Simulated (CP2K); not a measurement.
**BSiH5S (SMILES [SiH3]BS): PM6**

What is the vertical electron affinity of BSiH5S at PM6? 

The results are computed with CP2K 2026.2.

3 further runs of the same task are left out: 2 that didn't finish, 1 set aside as unsound or not needed.

### 1 The molecule

BSiH5S: 8 atoms, total charge 0, spin state singlet. SMILES: `[SiH3]BS`. The coordinates come from a GFN2-xTB relaxation. This is one conformer, not always the lowest.

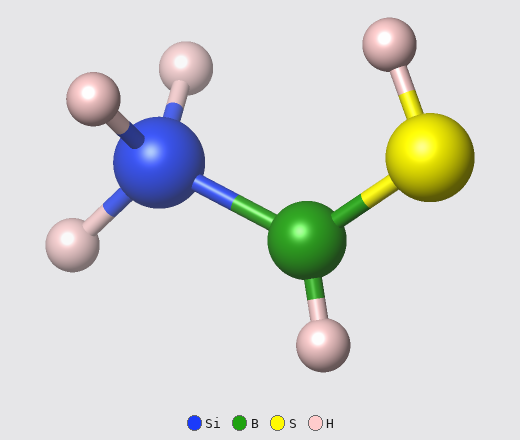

The structure, seen from a chosen angle (silicon blue, boron green, sulfur yellow, hydrogen pink).

### 2 A single-point energy at PM6

Contents of molecule.inp:

```
&global
   project molecule
   run_type ENERGY
   print_level MEDIUM
&end

&force_eval
   method QS
   &dft
      &qs
         method PM6
         eps_default 1.0E-10
         &se
            &coulomb
               cutoff [angstrom] 50
               rc_range [angstrom] 0
            &end
            &exchange
               cutoff [angstrom] 50
               rc_range [angstrom] 0
            &end
         &end
      &end
      &poisson
         periodic NONE
         poisson_solver ANALYTIC
      &end
      &scf
         scf_guess ATOMIC
         eps_scf 1.0E-07
         max_scf 150
         added_mos 4
         &diagonalization
            algorithm STANDARD
         &end
         &mixing
            method DIRECT_P_MIXING
            alpha 0.4
         &end
      &end
      &print
         &moments
            periodic F
            reference COM
            max_moment 1
         &end
         &mo ON
            energies T
            occupation_numbers T
            ndigits 6
            &each
               qs_scf 0
            &end
            add_last NUMERIC
         &end
         &hirshfeld OFF
         &end
      &end
   &end
   &subsys
      &cell
         abc 12.6 14.1 13.7
         periodic NONE
      &end
      &coord
         Si    -0.497710     0.734370    -0.542130
         B      0.355790    -0.148710     0.994840
         S      1.070760    -1.754280     0.889690
         H     -1.511350    -0.125660    -1.178240
         H      0.472060     1.025830    -1.611870
         H     -1.170190     1.998590    -0.227970
         H      0.452210     0.322260     2.064230
         H      0.828430    -2.052400    -0.388550
      &end
      &topology
         &center_coordinates
         &end
      &end
   &end
&end
```

Command:

```sh
OMP_NUM_THREADS=1 cp2k.psmp molecule.inp > molecule.out
```

The log of the run:

```text
CP2K| version string:                                       CP2K version 2026.2
[...]
 GLOBAL| Method name                                                        CP2K
[...]
 GLOBAL| Run type                                                         ENERGY
[...]
                             - Atoms:                                          8
[...]
                             - Spherical basis functions:                     27
[...]
 Number of electrons:                                                         18
[...]
     1 P_Mix/Diag. 0.40E+00    0.0     0.88871672        -9.8256717024 -9.83E+00
[...]
    25 DIIS/Diag.  0.10E-06    0.0     0.00000010       -13.5671970723 -2.24E-13
  *** SCF run converged in    25 steps ***
  Core-core repulsion energy [eV]:                            644.43605683504063
  Core Hamiltonian energy [eV]:                              -531.23185841252234
  Two-electron integral energy [eV]:                         -964.77281162733516
  Electronic energy [eV]:                                   -1013.61826422618981
  Total energy [eV]:                                         -369.18220739114929
  Atomic reference energy [eV]:                               370.70366255889229
  Heat of formation [kcal/mol]:                                35.08559244965271
[...]
 SE_DIPOLE| Moment [Debye]          0.11436239       0.20321187       0.70835581
 SE_DIPOLE| Derivative [a.u.]       0.00000000       0.00000000       0.00000000
 ENERGY| Total FORCE_EVAL ( QS ) energy [hartree]            -13.567197072272336
[...]
```

Run time: 0.92 s. Hardware: 1 thread of Intel Xeon 6975P-C (Granite Rapids), shared host; peak memory 0.18 GiB.

### 3 The doublet anion, same level

Contents of mol.inp:

```
&GLOBAL
    PROJECT mol
    RUN_TYPE ENERGY
    PRINT_LEVEL MEDIUM
&END
&FORCE_EVAL
    METHOD QUICKSTEP
    &DFT
        CHARGE -1
        MULTIPLICITY 2
        UKS T
        &QS
            METHOD PM6
            EPS_DEFAULT 1.0E-10
            &SE
                &COULOMB
                    CUTOFF [angstrom] 50
                    RC_RANGE [angstrom] 0
                &END
                &EXCHANGE
                    CUTOFF [angstrom] 50
                    RC_RANGE [angstrom] 0
                &END
            &END
        &END
        &POISSON
            PERIODIC NONE
            POISSON_SOLVER ANALYTIC
        &END
        &SCF
            SCF_GUESS ATOMIC
            EPS_SCF 1.0E-07
            MAX_SCF 40
            &OT
                MINIMIZER CG
                PRECONDITIONER FULL_SINGLE_INVERSE
            &END
            &OUTER_SCF
                EPS_SCF 1.0E-07
                MAX_SCF 10
            &END
        &END
        &PRINT
            &MOMENTS
                PERIODIC F
                REFERENCE COM
                MAX_MOMENT 1
            &END
            &MO_CUBES
                NLUMO 3
                NHOMO -1
                WRITE_CUBE F
            &END
            &HIRSHFELD OFF
            &END
        &END
    &END
    &SUBSYS
        &CELL
            ABC 12.6 14.1 13.7
            PERIODIC NONE
        &END
        &COORD
            Si    -0.497710     0.734370    -0.542130
            B      0.355790    -0.148710     0.994840
            S      1.070760    -1.754280     0.889690
            H     -1.511350    -0.125660    -1.178240
            H      0.472060     1.025830    -1.611870
            H     -1.170190     1.998590    -0.227970
            H      0.452210     0.322260     2.064230
            H      0.828430    -2.052400    -0.388550
        &END
        &TOPOLOGY
            &CENTER_COORDINATES
            &END
        &END
    &END
&END
```

Command:

```sh
OMP_NUM_THREADS=1 cp2k.psmp -i mol.inp > mol.out 2>&1
```

The log of the run:

```text
CP2K| version string:                                       CP2K version 2026.2
[...]
 GLOBAL| Method name                                                        CP2K
[...]
 GLOBAL| Run type                                                         ENERGY
[...]
                             - Atoms:                                          8
[...]
                             - Spherical basis functions:                     27
[...]
 Number of electrons:                                                         10
[...]
     1 OT CG       0.80E-01    0.0     0.12884318       -10.4221680230 -1.04E+01
[...]
    32 OT CG       0.63E+00    0.0     0.00000008       -13.6198646206 -1.73E-12
  *** SCF run converged in    32 steps ***
  Core-core repulsion energy [eV]:                            644.43605683504063
  Core Hamiltonian energy [eV]:                              -554.59511038960522
  Two-electron integral energy [eV]:                         -920.91262142269329
  Electronic energy [eV]:                                   -1015.05142110095187
  Total energy [eV]:                                         -370.61536426591130
  Atomic reference energy [eV]:                               370.70366255889229
  Heat of formation [kcal/mol]:                                 2.03620717009209
[...]
 SE_DIPOLE| Moment [Debye]          0.61565095       0.15948982       2.38883888
 SE_DIPOLE| Derivative [a.u.]       0.00000000       0.00000000       0.00000000
 *** WARNING in qs_scf_post_se.F:140 :: Printing of MO cube files not ***
 *** implemented for Semi-Empirical method.                           ***
 ENERGY| Total FORCE_EVAL ( QS ) energy [hartree]            -13.619864620615957
[...]
```

Wall time 2.3 s (1 thread of Intel Xeon 6975P-C (Granite Rapids), shared host); peak memory 0.19 GiB.

### 4 Outcome

Level: PM6.

| quantity | value |
| --- | --- |
| singlet BSiH5S: total energy | -13.56720 Eh |
| singlet BSiH5S: dipole moment | 0.75 D |
| singlet BSiH5S: HOMO energy | -9.46 eV |
| singlet BSiH5S: LUMO energy | -1.08 eV |
| singlet BSiH5S: HOMO–LUMO gap | 8.38 eV |
| singlet BSiH5S: heat of formation | 35.1 kcal/mol |
| doublet anion: total energy | -13.61986 Eh |
| doublet anion: heat of formation | 2.0 kcal/mol |
| vertical electron affinity (to the doublet anion) | 1.433 eV |

In words: At fixed nuclei the extra electron is bound by 1.43 eV (33 kcal/mol). A minimal valence basis can't be trusted even for the sign of an electron affinity.
